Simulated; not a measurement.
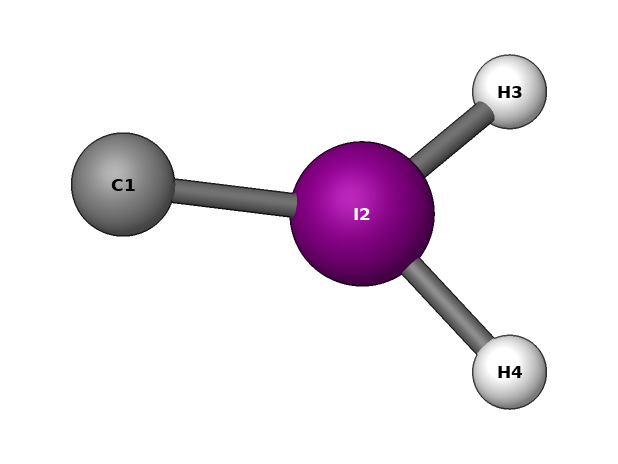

The questions are on Mulliken charges. Charge +1, singlet. The computed structure is the end point of a PBE-D4/def2-SVP optimisation. No frequency run is at hand to confirm it as a minimum. Level of theory: RKS PBE-D4/def2-SVP, core potentials on I.

Give the Mulliken charges atom by atom.

```json
{"atom": "C1", "value (e)": "0.08"}
{"atom": "I2", "value (e)": "0.61"}
{"atom": "H3", "value (e)": "0.16"}
{"atom": "H4", "value (e)": "0.16"}
```

Mulliken values depend strongly on the basis set and can even reverse the polarity of a bond.

Time and hardware: the run behind this (4 atoms in its input) took 4.8 s of wall time on 2 threads of Arm Neoverse V1. The host was shared with other jobs. The program was a development build.
